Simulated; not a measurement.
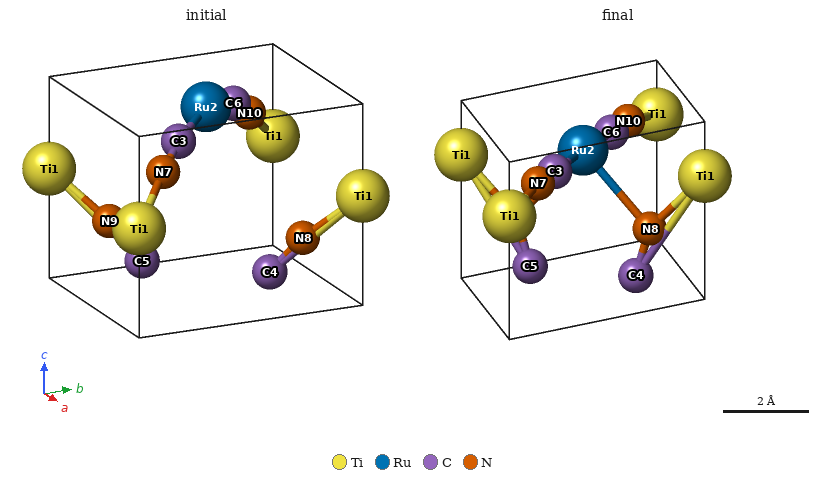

The structure of crystalline TiRuC₄N₄ (a generated structure, set up in Cmm2) (coarse preliminary run) before (left) and after (right) a relaxation, at one scale.

A ball-and-stick model of the cell of the calculation, seen slightly off an axis.

Level of theory: DFT PBE, scalar-relativistic, plane waves, PAW.

Input
```yaml
crystal:
  lattice:
    - [3.9259166004, -4.7305886813, 0.0]
    - [3.9259166004, 4.7305886813, 0.0]
    - [0.0, 0.0, 4.9028450398]
  atoms:
    - { symbol: Ti, position: [0.0, 0.0, 0.5433310368] }
    - { symbol: Ru, position: [0.5, 0.5, 0.9177841478], spin: -0.55 }
    - { symbol: C, position: [0.7052797013, 0.2947202987, 0.8411032782] }
    - { symbol: C, position: [0.7035394604, 0.7035394604, 0.1258789266] }
    - { symbol: C, position: [0.2964605396, 0.2964605396, 0.1258789266] }
    - { symbol: C, position: [0.2947202987, 0.7052797013, 0.8411032782] }
    - { symbol: "N", position: [0.8204692441, 0.1795307559, 0.7416545444] }
    - { symbol: "N", position: [0.8086081619, 0.8086081619, 0.3090334082] }
    - { symbol: "N", position: [0.1913918381, 0.1913918381, 0.3090334082] }
    - { symbol: "N", position: [0.1795307559, 0.8204692441, 0.7416545444] }
basis:
  ecutwfc: 420
kpoints:
  mp_grid: { grid: [4, 4, 4] }
hamiltonian:
  xc: pbe
scf:
  occupations: { method: gaussian, width: 0.1 }
  lower_state_search: "off"
output:
  forces: true
  stress: true
  eigenvalues: true
  populations: true
magnetization:
  spin_polarized: true
relax:
  adjacent_minimum: "off"
  f_tol: 0.04
  max_steps: 70
  cell: { stress_tol: 0.4 }
```

Run as
```bash
dft run input.yaml --threads 1 --pin off --max-ram 2560MiB --backend cpu --events-out ev --progress --plain --runs-dir out
```

Summarise the run.

Answer. The energy falls by 92.0 meV per atom in 13 accepted moves (16 points after the start). The largest force component goes from 0.64 to 0.026 eV/Å. Pressure: −1.34 GPa at the start and −0.05 GPa at the end. The line search rejected the trial step at point 7 of the run. At 2 points the geometry stayed and the basis and grid were re-selected for the new cell (energy shift of 0.5 meV per atom at most each time). The largest move relative to the cell is that of Ti1, 0.65 Å along +c. By element the largest moves are Ti 0.65 Å, Ru 0.60 Å, N 0.34 Å, C 0.33 Å. The drawn cell changes as follows: a = b 6.147 → 6.031 Å (−1.9 %), c 4.903 → 4.320 Å (−11.9 %), γ 100.6° → 119.2°; the volume changes by −24.7 %. Near-neighbour distances that change, for instance: Ru2–N8 3.844 → 2.430 Å, Ti1–C4 3.685 → 2.460 Å, Ti1–N10 1.957 → 2.042 Å, Ti1–N8 1.892 → 1.965 Å. Bond angles that change, for instance: N7–Ti1–N10 120.4° → 161.9°, C4–Ru2–C5 114.9° → 87.4°, C3–Ru2–C6 158.1° → 177.8°. The space group stays Cmm2 (No. 35). The program noted that the starting moments weren't kept. The run may lie on a higher electronic state than the lowest, so the end point isn't shown to be the ground-state structure.

The PBE cell relaxation behind this (10 atoms in its input) took 4 min (wall time) on one thread of AMD EPYC 9R45 (Zen 5), with a peak memory of 0.69 GiB. The host was shared with other jobs. The program was a development build.
